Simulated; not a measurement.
# CH$_{4}$CuFSi (SMILES F[SiH2][CH2][Cu]): what the fields show

Input file:

```
basis:
  gaussian:
    orbitals: def2-TZVPD
crystal:
  periodic: [false, false, false]
  atoms:
    - symbol: C
      position_ang: [-0.932870, 0.838792, 0.971768]
    - symbol: Cu
      position_ang: [-0.528121, 2.283158, 2.146111]
    - symbol: F
      position_ang: [0.552102, -1.149514, -0.526505]
    - symbol: Si
      position_ang: [0.690157, 0.123039, 0.495565]
    - symbol: H
      position_ang: [-1.576250, 0.136458, 1.528062]
    - symbol: H
      position_ang: [-1.494461, 1.258345, 0.120141]
    - symbol: H
      position_ang: [1.537506, 1.127754, -0.216631]
    - symbol: H
      position_ang: [1.427015, -0.391664, 1.690053]
hamiltonian:
  xc: {name: PBE0}
output: {forces: true, orbitals: {seedname: orbitals}}
```

Command:

```sh
dft run input.yaml --threads 1 --pin off --max-ram 2610MiB --events-out events.jsonl --progress --plain --runs-dir runs
```

Geometry: PBE0-D3(BJ)/def2-SVP.

All numbers below come from isolated molecule in a Gaussian basis; Kohn-Sham density functional theory, functional PBE0.

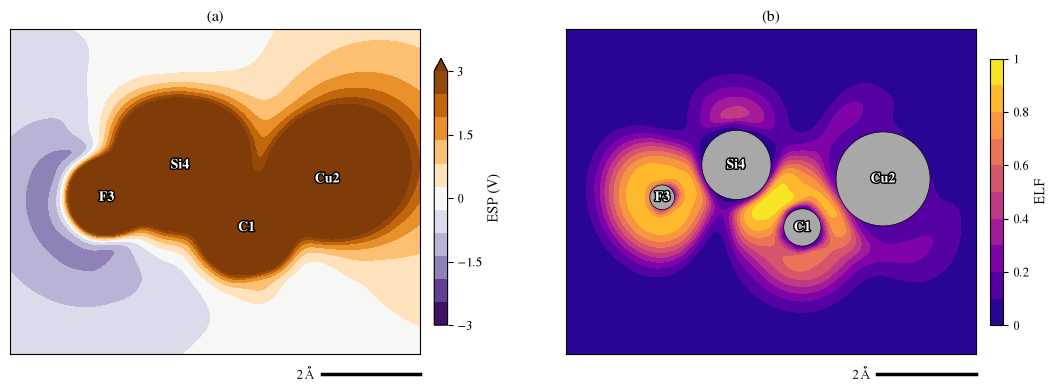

Figure 1. (a) molecular electrostatic potential; (b) ELF on the plane of atoms Cu2, C1 and Si4. Grey discs cover the atomic cores in the ELF map.

Q: What do the fields say about this system?

A: Atoms in the plane: C, Cu, F and Si.
Si–F (1.64 Å): the ELF peaks at about 0.85 in the valence shell of F, 0.6 Å from its nucleus, and is about 0.55 at the midpoint.
C–Si (1.84 Å): the ELF peaks at about 0.95 between the atoms (a shared electron pair).
C–Cu (1.91 Å): the ELF peaks at about 0.85 in the valence shell of C, 0.7 Å from its nucleus, and is about 0.35 at the midpoint.
The ELF also peaks beside F3, away from the bonds: lone-pair regions.
In this plane, outside the dense part of the molecule, the potential is most negative (−1.5 V) near F3.

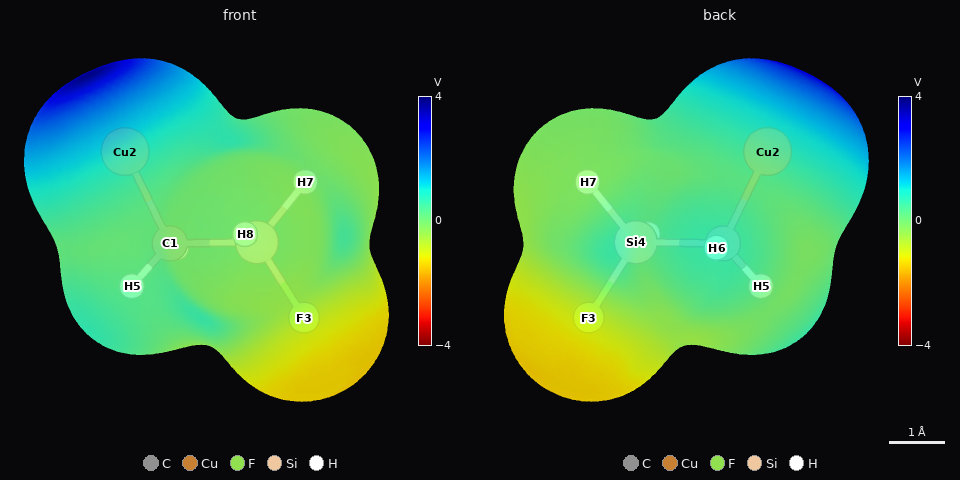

Figure 2. The molecular electrostatic potential painted on the density surface at 0.002 e/bohr³, seen from the front and from behind; the colour scale runs from red (negative) to blue (positive).

Q: Which sites attract a positive test charge, and which a negative one?

A: A positive charge is drawn to the negative regions and a negative charge to the positive ones. The most negative region (about −1.5 V) lies over F3, the most positive (about +3.8 V) over Cu2.

Q: How polar is the molecule by this calculation?

A: Its dipole moment is 4.81 D.

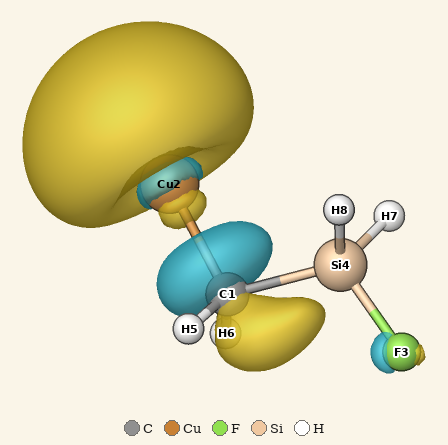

Figure 3. One frontier orbital at ±0.1 Å⁻³ᐟ² (yellow and cyan are the two phases), seen at a tilt.

Q: Which orbital is it: HOMO or LUMO?

A: The LUMO, at −2.31 eV. By Hirshfeld shares it lies mainly on Cu2 (about 80 %) and C1 (about 10 %).

The run behind this (8 atoms in its input) took 27 s on one thread of Intel Xeon at 2.5 GHz (Skylake/Cascade Lake). The host was shared, and the program was a development build.
